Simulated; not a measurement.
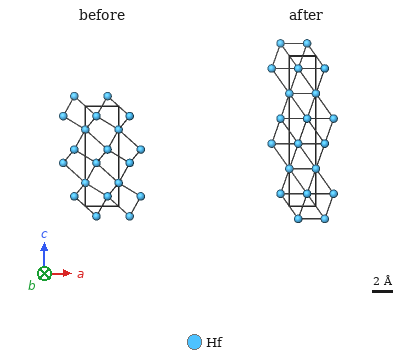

The structure of solid Hf (built on the Sb_166 type) (coarse preliminary run) before (left) and after (right) a relaxation, at one scale.

A ball-and-stick model of the conventional cell (3 times the calculation's cell), seen along the b axis. Lengths and directions refer to the drawn axes.

Case: Sb type (R-3m, No. 166).

Method: DFT PBE, scalar-relativistic, plane waves, PAW.

Input
```yaml
crystal:
  lattice:
    - [1.9830423218, 1.1449100183, 3.4522967111]
    - [-1.9830423218, 1.1449100183, 3.4522967111]
    - [0.0, -2.2898200366, 3.4522967111]
  atoms:
    - { symbol: Hf, position: [0.23364, 0.23364, 0.23364] }
    - { symbol: Hf, position: [0.76636, 0.76636, 0.76636] }
basis:
  ecutwfc: 420
kpoints:
  mp_grid: { grid: [6, 6, 6] }
hamiltonian:
  xc: pbe
scf:
  occupations: { method: gaussian, width: 0.1 }
  lower_state_search: "off"
output:
  forces: true
  stress: true
  eigenvalues: true
relax:
  adjacent_minimum: "off"
  f_tol: 0.04
  max_steps: 70
  cell: { stress_tol: 0.4 }
```

### Summarise the run.

The energy falls by 1326 meV per atom in 13 accepted moves (15 points after the start). Largest force component: 3.6 eV/Å at the start, 0.00013 eV/Å at the end. The pressure goes from 5.82 to −0.02 GPa. The SCF was repeated twice at an unchanged geometry on a basis and grid sized afresh for the cell, which shifted the energy by 113 meV per atom at most. The largest moves relative to the cell, 0.25 Å, are those of Hf1 and Hf2. Hf1 goes along +c. The drawn cell changes as follows: a = b 3.966 → 3.168 Å (−20.1 %), c 10.357 → 15.543 Å (+50.1 %); the volume changes by −4.2 %. Among the contacts that change: Hf1–Hf1 3.966 → 3.168 Å, Hf1–Hf2 2.677 → 3.171 Å, Hf1–Hf2 (another image) 3.083 → 3.171 Å. Bond angles that change, for instance: Hf2–Hf1–Hf2 95.6° → 59.9°, Hf2–Hf1–Hf2 91.7° → 120.1°, Hf2–Hf1–Hf2 80.1° → 59.9°. The space group (tolerance 0.01 Å) goes from R-3m (No. 166) to Fm-3m (No. 225). The run took roughly 26 core-seconds on a shared host.
